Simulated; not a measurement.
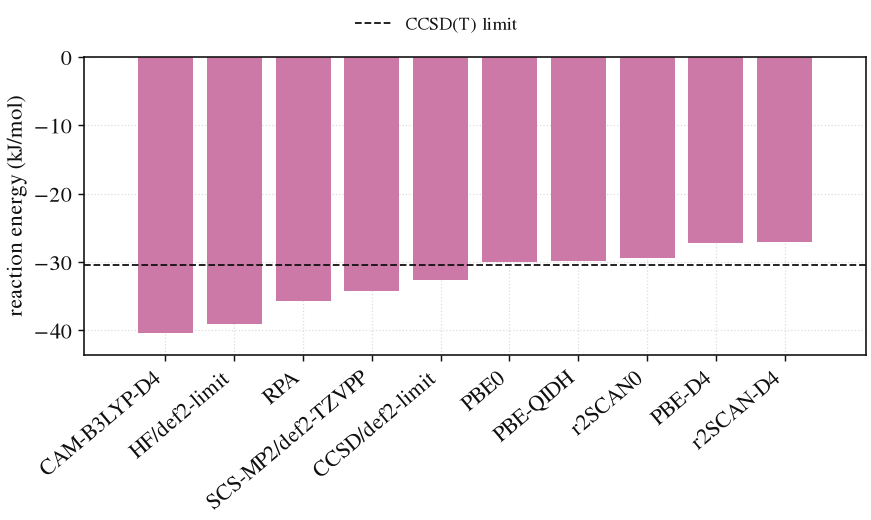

Electronic reaction energy of CH₆AlBS ([CH3][AlH][BH]S) + NH₃ (N) → CH₇AlBN ([CH3][AlH][BH]N) + H₂S (S) (SMILES in brackets) at several levels (functionals in def2-TZVPP unless a basis is named), isolated molecules at PBE0-D4 triple-zeta geometries, minima by their frequencies, no zero-point or thermal terms. The line is frozen-core CCSD(T) at the basis limit (MP2 extrapolated from triple and quadruple zeta, plus CCSD(T) less MP2 in a smaller set). RPA and PBE-QIDH hold a correlation term that converges slowly with the basis, so part of the distance to the limit is basis error. No dispersion term is added to PBE0, PBE-QIDH and r2SCAN0. The distance of SCS-MP2/def2-TZVPP to the limit includes basis error.

What range do the values span, the line included?

From −40.4 kJ/mol (CAM-B3LYP-D4) to −27.1 kJ/mol (r2SCAN-D4).

Give the values.

```tsv
level	kJ/mol	less CCSD(T) limit
CAM-B3LYP-D4	−40.4	−10.0
HF/def2-limit	−39.1	−8.7
RPA	−35.8	−5.3
SCS-MP2/def2-TZVPP	−34.2	−3.7
CCSD/def2-limit	−32.6	−2.1
PBE0	−30.0	0.4
PBE-QIDH	−29.8	0.6
r2SCAN0	−29.4	1.1
PBE-D4	−27.2	3.2
r2SCAN-D4	−27.1	3.4
CCSD(T) limit	−30.4	0.0
```

Known limits of this run: one conformer of each flexible molecule.
